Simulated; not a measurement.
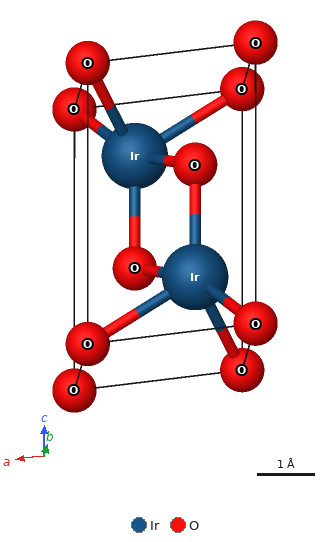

**Figure 1.** The input geometry (ball-and-stick view of the cell of the calculation, seen at an oblique angle).

**Single-point calculation of Ir₂O₃**

Ir₂O₃ (P-3m1, 5 atoms in the cell), computed with DFT PBE, scalar-relativistic, plane waves, PAW, spin-polarised.

The structure was built on a prototype by a generator; it need not be a known phase. It belongs to a series of runs on one base structure; here: A-type sesquioxide type (P-3m1, No. 164). Figures and captions count atoms from 1; the log counts them from 0 in places.

**What the program printed**
```
Engine: dft, x86_64-unknown-linux-gnu
Pseudopotentials: kind: paw
Pseudopotential: Ir, paw, valence charge 17, recommended cutoff 420 eV (normal), Ir.paw
Pseudopotential: O, paw, valence charge 6, recommended cutoff 420 eV (normal), O.paw
Functional definition: PBE
  parameter kappa = 0.804
  parameter beta = 0.06672455060314922
  exchange = pbe_x(kappa = kappa, mu = beta*pi^2/3)
  correlation = pbe_c(beta = beta)
Crystal: 5 atoms, lattice volume = 48.371 Å³
Basis set: ecut = 420 eV, 953 PW (Γ), exchange–correlation on 48×48×72 points (8 copies of the dense FFT grid, shifted against one another)
Bands: 33, of which v1, the nominal top of the filled ones, is band 26 counted from 1 (25 counted from 0)
Symmetry: 12 space group operations
Space group: P-3m1 (ITA 164), of the structure as read, at distance tolerance 3.6e-5 Å
Magnetic group: BNS 164.85 (UNI 1315), of the structure as read, at distance tolerance 3.6e-5 Å
k-points: 24 of 144
Non-local potential: Ir, projectors of the file, l = 0: 3, l = 1: 2, l = 2: 2, l = 3: 1
Non-local potential: O, projectors of the file, l = 0: 2, l = 1: 2, l = 2: 1
PAW form: soft (Blöchl's): semilocal exchange-correlation on the pseudo side does not see the compensation charge
PAW one-centre angular grid: Ir, 590 points (default); XC on 64 Gauss nodes
PAW one-centre angular grid: O, 110 points (default); XC on 64 Gauss nodes
Initial density: superposition of atomic densities (chi_scale 0.1, normalization cell, long waves kept (reshape's long-wave potential 0.04 eV rms))
Starting moments: Σ|m| = 2 μB on 2 of 5 sites
Initial wavefunctions: pseudopotential atomic-orbital guess
Functional: x = pbe(κ = 0.804, μ = 0.2195149727645171), c = pbe(β = 0.06672455060314922)
SCF iter   1: F=—  HF=-25564.097882 eV  |F-HF|=—  |Δ(HF+E_count)|=         —  Δρ=8.84e-2 (↑4.73e-2 ↓8.84e-2)  dr2=6.00e0  dr2_m=6.69e-1  M=0.391 μB ∫|m|=0.467 μB  β_m=0.30  ethr=3.10e-3  ⟨swp⟩=5.5  Hψ=5594  notcnv=0
preconditioner: auto → Kerker (q_TF=auto, 2.761 Å⁻¹)  [metal: Δε(μ)=0.066 eV  Ē_g=11.478 eV  σ=0.100 eV  W_gap=0.35  n_scr=22 (ndim 8)  ℏωp=32.0 eV  f_vac=0.000  D(μ)=2.45/eV (n_scr^D=22)]
spin=Collinear: Kerker preconditioning applied to the charge; magnetization (m = ρ↑ − ρ↓) channel mixes plain (no charge-response kernel on spin).
SCF iter   2: F=—  HF=-25563.214960 eV  |F-HF|=—  |Δ(HF+E_count)|=   8.83e-1  Δρ=5.39e-2 (↑3.04e-2 ↓5.39e-2)  dr2=1.46e0  dr2_m=3.43e-1  M=0.377 μB ∫|m|=0.429 μB  β_m=0.30  ethr=3.10e-3  ⟨swp⟩=2.2  Hψ=2384  notcnv=0  defer=74
SCF iter   3: F=—  HF=-25563.001435 eV  |F-HF|=—  |Δ(HF+E_count)|=   2.14e-1  Δρ=2.99e-2 (↑2.35e-2 ↓2.99e-2)  dr2=3.32e-1  dr2_m=1.80e-1  M=0.359 μB ∫|m|=0.397 μB  β_m=0.30  ethr=2.80e-3  ⟨swp⟩=2.1  Hψ=2068  notcnv=0  defer=74
SCF iter   4: F=—  HF=-25562.975999 eV  |F-HF|=—  |Δ(HF+E_count)|=   2.54e-2  Δρ=1.73e-2 (↑1.73e-2 ↓1.40e-2)  dr2=3.98e-2  dr2_m=1.01e-1  M=0.314 μB ∫|m|=0.343 μB  β_m=0.30  ethr=6.38e-4  ⟨swp⟩=3.0  Hψ=3084  notcnv=0  defer=77
SCF iter   5: F=—  HF=-25562.988879 eV  |F-HF|=—  |Δ(HF+E_count)|=   1.29e-2  Δρ=1.26e-2 (↑1.26e-2 ↓1.11e-2)  dr2=2.24e-2  dr2_m=5.79e-2  M=0.277 μB ∫|m|=0.301 μB  β_m=0.30  ethr=7.65e-5  ⟨swp⟩=1.0  Hψ=1507  notcnv=0  defer=77
SCF iter   6: F=—  HF=-25562.995764 eV  |F-HF|=—  |Δ(HF+E_count)|=   6.88e-3  Δρ=9.00e-3 (↑8.50e-3 ↓9.00e-3)  dr2=2.88e-3  dr2_m=3.30e-2  M=0.251 μB ∫|m|=0.271 μB  β_m=0.30  ethr=4.31e-5  ⟨swp⟩=2.6  Hψ=2499  notcnv=0  defer=77
SCF iter   7: F=—  HF=-25563.001183 eV  |F-HF|=—  |Δ(HF+E_count)|=   5.42e-3  Δρ=6.87e-3 (↑6.50e-3 ↓6.87e-3)  dr2=9.51e-4  dr2_m=1.95e-2  M=0.227 μB ∫|m|=0.243 μB  β_m=0.30  ethr=5.55e-6  ⟨swp⟩=1.3  Hψ=1647  notcnv=0  defer=77
Mixer restart at iter 7: flushing history
spin-set hold released at iteration 7 (site moments contracting): the magnetisation degrees of freedom join the quasi-Newton model from the next iteration; the mixer history was flushed
SCF iter   8: F=—  HF=-25563.004281 eV  |F-HF|=—  |Δ(HF+E_count)|=   3.10e-3  Δρ=5.37e-3 (↑5.06e-3 ↓5.37e-3)  dr2=6.72e-4  dr2_m=1.19e-2  M=0.203 μB ∫|m|=0.217 μB  β_m=0.63  ethr=1.83e-6  ⟨swp⟩=1.1  Hψ=1510  notcnv=0  defer=77
SCF iter   9: F=—  HF=-25563.010324 eV  |F-HF|=—  |Δ(HF+E_count)|=   6.04e-3  Δρ=1.16e-3 (↑1.16e-3 ↓1.13e-3)  dr2=1.06e-4  dr2_m=5.65e-4  M=0.089 μB ∫|m|=0.094 μB  β_m=0.82  ethr=1.29e-6  ⟨swp⟩=2.5  Hψ=3001  notcnv=0  defer=77
SCF iter  10: F=—  HF=-25563.011071 eV  |F-HF|=—  |Δ(HF+E_count)|=   7.47e-4  Δρ=5.49e-4 (↑5.49e-4 ↓4.95e-4)  dr2=1.15e-4  dr2_m=9.55e-5  M=0.039 μB ∫|m|=0.041 μB  β_m=0.91  ethr=2.03e-7  ⟨swp⟩=2.2  Hψ=2767  notcnv=0  defer=77
SCF iter  11: F=—  HF=-25563.011219 eV  |F-HF|=—  |Δ(HF+E_count)|=   1.48e-4  Δρ=2.86e-4 (↑1.91e-4 ↓2.86e-4)  dr2=6.98e-5  dr2_m=6.21e-6  M=0.008 μB ∫|m|=0.009 μB  β_m=0.83  ethr=2.03e-7  ⟨swp⟩=2.0  Hψ=2662  notcnv=0  defer=77
SCF iter  12: F=—  HF=-25563.011156 eV  |F-HF|=—  |Δ(HF+E_count)|=   6.29e-5  Δρ=5.24e-5 (↑4.52e-5 ↓5.24e-5)  dr2=1.59e-6  dr2_m=5.32e-7  M=0.001 μB ∫|m|=0.001 μB  β_m=0.92  ethr=1.34e-7  ⟨swp⟩=2.1  Hψ=2234  notcnv=0  defer=77
SCF iter  13: F=—  HF=-25563.011156 eV  |F-HF|=—  |Δ(HF+E_count)|=   4.12e-7  Δρ=3.48e-5 (↑3.48e-5 ↓3.26e-5)  dr2=1.73e-6  dr2_m=6.29e-8  M=-0.000 μB ∫|m|=0.000 μB  β_m=0.79  ethr=3.06e-9  ⟨swp⟩=2.0  Hψ=2316  notcnv=0  defer=77
SCF iter  14: F=—  HF=-25563.011156 eV  |F-HF|=—  |Δ(HF+E_count)|=   2.01e-7  Δρ=1.54e-5 (↑1.54e-5 ↓1.49e-5)  dr2=3.54e-7  dr2_m=1.44e-8  M=-0.000 μB ∫|m|=0.000 μB  β_m=0.87  ethr=3.06e-9  ⟨swp⟩=1.2  Hψ=1517  notcnv=0  defer=77
iter 15 did not close the SCF: its close was put off for a magnetic moment that had not settled (scf_convergence_deferred on its scf_iter line)
SCF iter  15: F=-25563.011156 eV  HF=-25563.011156 eV  |F-HF|=1.76e-8  |Δ(HF+E_count)|=   3.97e-8  Δρ=3.72e-6 (↑3.56e-6 ↓3.72e-6)  dr2=2.12e-8  dr2_m=8.32e-10  M=-0.000 μB ∫|m|=0.000 μB  β_m=0.94  ethr=1.92e-10  ⟨swp⟩=8.8  Hψ=5081  notcnv=0
SCF iter  16: F=-25563.011156 eV  HF=-25563.011156 eV  |F-HF|=5.53e-10  |Δ(HF+E_count)|=   1.92e-9  Δρ=6.29e-7 (↑5.61e-7 ↓6.29e-7)  dr2=7.76e-10  dr2_m=1.22e-11  M=0.000 μB ∫|m|=0.000 μB  ethr=4.08e-11  ⟨swp⟩=1.8  Hψ=4062  notcnv=0
WARN: the starting moments were not kept: the SCF closed with an absolute magnetisation of 8.3e-6 μB, where they sum to 2 μB in size (2 sites). That is at most 0.1 of that sum. Measured as dr2_m measures the in/out step, that magnetisation stands 1.3e-11 eV from none, at or under the dr2_threshold of 1.0e-7 eV: it is no larger than a step whose dr2_m would equal this threshold. The system may hold no moment; this SCF shows only that its start led to no more than that. To try another start: raise the starting moments (crystal.atoms[].spin, magnetization.per_species, magnetization.initial_magnetization, or on a non-collinear deck that types none of these the spinor_matrix: blocks that start its atoms; where the total moment is fixed, keep their sum and leave initial_magnetization as it is; typed ones take the place of any that the run laid by itself, positive ones on a crystal's lanthanoids without a Hubbard term where scf.initial_density.shell_occupations: [] is typed) or, if the notice of its spin-set hold's release reads "site moments contracting" or "site moments show no strong build", lengthen the hold (scf.mixing.spin_hold: { on: { confirm: 4 } }). Each may lead to a state that holds a moment. A second SCF, from the converged charge density, with the starting moments and any scf.initial_density.shell_occupations laid on it anew, would have followed, and was not run: the deck does not ask for one (magnetization.retry_lost_moments is false, the default). To let it run, set magnetization.retry_lost_moments: true and run the deck again, where that key's refused combinations let it; where memory then withholds it, that run's warning says so.
SCF 1 converged in 16 iterations: F = -25563.011156 eV  dr2 = 7.76e-10
  greatest PAW one-centre occupation: 1.000 electrons in one spin orbital (limit 2), on the Ir atom at site 1 (counted from 0), in its partial waves of l = 1
```

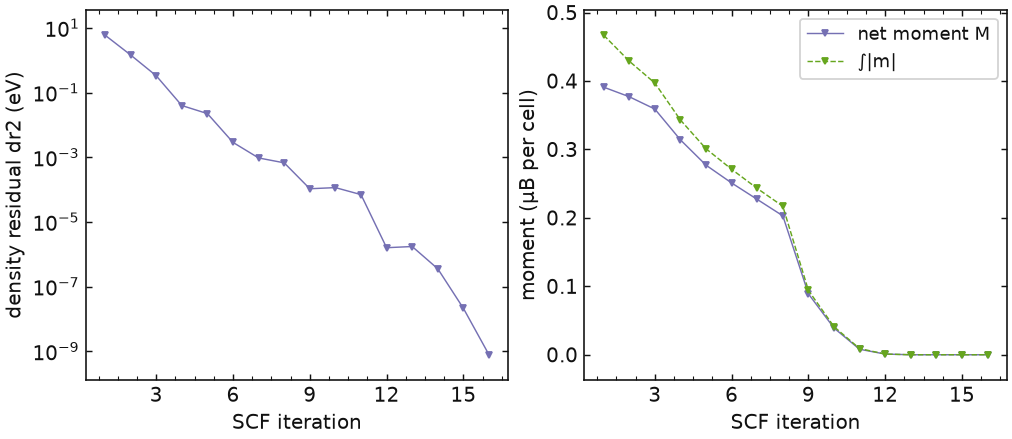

**Figure 2.** Convergence of the self-consistent field: density residual dr2 and magnetic moment against the SCF iteration. The residual falls almost steadily, with no more than small rises. The net moment goes from 0.4 to 0.0 μB per cell, and ∫|m| falls to zero.

```
SCF converged after 16 iterations
Magnetization: 0.0000 μB (26.0000 up, 26.0000 down)
Absolute magnetization: 0.0000 μB (∫|ρ↑−ρ↓|, with the PAW one-centre terms)
Spin contamination: 0.0000 ħ² per cell (⟨S²⟩ above its minimum at these occupations)
Per-site moments (μB) at R_I (Å): [(2.0255840923401524e-6, 0.819433439730146), (2.025584092462207e-6, 0.819433439730146), (-3.44042030917026e-7, 0.9414272228383352), (8.849613050319818e-7, 0.819433439730146), (8.849613050287158e-7, 0.819433439730146)]
Free energy (F): -25563.011156 eV
Harris-Foulkes:  -25563.011156 eV  (|F-HF|=5.53e-10)
Internal energy: -25562.992394 eV  (E = F + TS)
E sigma→0 (E₀):  -25563.001775 eV
Entropy (-TS):   -0.018762 eV (-3.752 meV/atom)
Fermi energy:    19.848321 eV
--- Per-component energies (eV) ---
  E_band       = -225.904649
  E_kinetic    = 1788.013208
  E_local      = -3285.688032  (includes V_loc(G=0)·N_el)
  E_nonlocal   = 294.855978
  E_hartree    = 1216.353018
  E_xc         = -757.664559
  E_vxc        = -883.377866  (∫ρ·V_xc dr)
  E_paw        = -18922.269462  (= ΣΔE_a)
  E_vpaw       = -572.421424  (= ΣTr[D̂ρ^β])
  E_aug_tail   = 0.007508  (compensation charges beyond the density's cutoff)
  E_ewald      = -5896.600054
  E_smearing   = -0.018762  (= −TS)
  E_closure    = -0.000000  (closes the sum)
  Σ components = -25563.011156   (vs F -25563.011156, Δ=0.00e0)
--- Forces (eV/Å), atoms counted from 1 ---
  atom   1  Ir    -0.00000000     0.00000000    -5.18065331
  atom   2  Ir     0.00000000    -0.00000000     5.18065331
  atom   3  O     -0.00000000    -0.00000000     0.00000000
  atom   4  O      0.00000000    -0.00000000     0.57324136
  atom   5  O     -0.00000000     0.00000000    -0.57324136
  max |Σ_I F_I| component: 1.11e-16 eV/Å
--- Stress (GPa, compression-positive) ---
       40.522146       0.000000       0.000000
        0.000000      40.522146       0.000000
        0.000000       0.000000      61.676601
  P = ⅓ Tr σ = 47.5736 GPa (475.736 kbar)
--- Band table (eV; the first three rows and the last of 48) ---
  k-point 0 ↑: bands = ["-73.1374", "-73.1309", "-30.1827", "-30.1827", "-30.1567", "-30.1567", "-30.0350", "-29.8735", "-3.2498", "-1.5409", "-0.0780", "10.3728", "10.3728", "10.6342", "10.6830", "10.6830", "12.0918", "14.8239", "14.8239", "15.4225", "16.3410", "16.3410", "18.1989", "18.4663", "18.4663", "19.3003", "21.0077", "21.5308", "21.5308", "22.6243", "22.6243", "26.7567", "27.8837"]
  k-point 1 ↑: bands = ["-73.1365", "-73.1318", "-30.1789", "-30.1789", "-30.1605", "-30.1605", "-30.0118", "-29.8973", "-3.0960", "-1.7572", "0.0029", "10.0412", "10.0412", "10.0643", "11.0572", "11.0572", "12.7540", "14.7643", "14.8303", "14.8303", "16.6360", "16.6360", "17.9637", "17.9637", "18.1762", "20.3028", "21.5109", "21.5109", "21.7354", "22.8772", "22.8772", "25.7862", "28.1018"]
  k-point 2 ↑: bands = ["-73.1344", "-73.1339", "-30.1702", "-30.1702", "-30.1692", "-30.1692", "-29.9601", "-29.9498", "-2.8797", "-2.0270", "0.0752", "9.6884", "9.8705", "9.8705", "11.2636", "11.2636", "13.2920", "14.2011", "14.9190", "14.9190", "16.8972", "16.8972", "17.4849", "17.4849", "18.1237", "21.1976", "21.4149", "21.4149", "23.1146", "23.1469", "23.1469", "24.4012", "28.0197"]
  k-point 23 ↓: bands = ["-73.1310", "-73.1310", "-30.2570", "-30.2570", "-30.2327", "-30.2275", "-29.9321", "-29.9321", "-1.7286", "-1.7286", "-0.2338", "9.8442", "9.8442", "10.1943", "12.4023", "12.4023", "12.6951", "13.4146", "13.9736", "13.9736", "16.7026", "17.5113", "18.7152", "18.7152", "18.9505", "19.7197", "19.7197", "20.5163", "20.5163", "21.7201", "27.2728", "27.2728", "29.2871"]
--- Löwdin populations: 5 sites ---
  site symbol       q [e]    m [muB]
     0     Ir     15.8942     0.0000
     1     Ir     15.8942     0.0000
     2      O      6.7609    -0.0000
     3      O      6.5919     0.0000
     4      O      6.5919     0.0000
  spilling = 0.005134 (of n_electrons = 52.000000)
```

**File populations.tsv**
```
# site	symbol	l	j	q_up	q_dn
# orbitals = lowdin
# n_electrons = 52.000000
# spilling = 0.005134
0	Ir	0_5S	-	0.996124	0.996124
0	Ir	0_6S	-	0.257412	0.257412
0	Ir	1_5P	-	2.996887	2.996887
0	Ir	2_5D	-	3.696654	3.696651
1	Ir	0_5S	-	0.996124	0.996124
1	Ir	0_6S	-	0.257412	0.257412
1	Ir	1_5P	-	2.996887	2.996887
1	Ir	2_5D	-	3.696654	3.696651
2	O	0_2S	-	0.951249	0.951249
2	O	1_2P	-	2.429212	2.429212
3	O	0_2S	-	0.918633	0.918633
3	O	1_2P	-	2.377314	2.377313
4	O	0_2S	-	0.918633	0.918633
4	O	1_2P	-	2.377314	2.377313
```

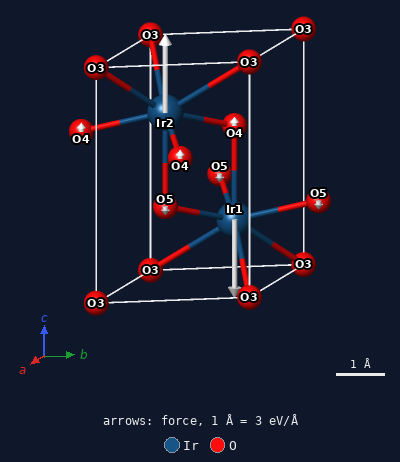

**Figure 3.** Forces on the atoms as white arrows (ball-and-stick view of the cell of the calculation, seen slightly off an axis; bonded neighbours outside the cell are drawn too; atoms are numbered from 1 in the order of the input). The largest act on Ir1, Ir2 (5.18 eV/Å). The geometry is not a stationary point of this energy.

The run was set up as follows.

**Input**
```yaml
crystal:
  lattice:
    - [3.2988462824, 0.0, 0.0]
    - [-1.6494231412, 2.8568846837, 0.0]
    - [0.0, 0.0, 5.1324689621]
  atoms:
    - { symbol: Ir, position: [0.3333333333, 0.6666666667, 0.245], spin: 1.0 }
    - { symbol: Ir, position: [0.6666666667, 0.3333333333, 0.755], spin: 1.0 }
    - { symbol: O, position: [0.0, 0.0, 0.0] }
    - { symbol: O, position: [0.3333333333, 0.6666666667, 0.645] }
    - { symbol: O, position: [0.6666666667, 0.3333333333, 0.355] }
basis:
  ecutwfc: 420
kpoints:
  mp_grid: { grid: [6, 6, 4] }
hamiltonian:
  xc: pbe
scf:
  occupations: { method: gaussian, width: 0.1 }
  lower_state_search: "off"
output:
  forces: true
  stress: true
  eigenvalues: true
  populations: true
magnetization:
  spin_polarized: true
```

Launched with:
```bash
dft run input.yaml --threads 1 --pin off --max-ram 2560MiB --backend cpu --events-out ev --progress --plain --runs-dir out
```

**Results in brief**

- outcome: converged
- space group (tolerance 0.01 Å): P-3m1 (164)
- electrons treated: 52
- free energy: −25563.0112 eV
- Fermi energy: 19.848 eV
- gap on the k-point mesh: none (metallic)
- net moment of the cell: 0.00 μB
- integrated absolute moment: 0.00 μB
- pressure: 47.57 GPa
- largest force (length of the vector): 5.181 eV/Å
- hardware: 1 thread of Intel Xeon (Granite Rapids), 192 GiB of memory available, shared host
- wall time: 3.4 s
- peak memory: 0.39 GiB

Warnings of the run: some starting moments were not kept. Spin–orbit coupling is left out, which matters for Ir. The cell is under a pressure of 48 GPa at this level, so it is not at its equilibrium volume.
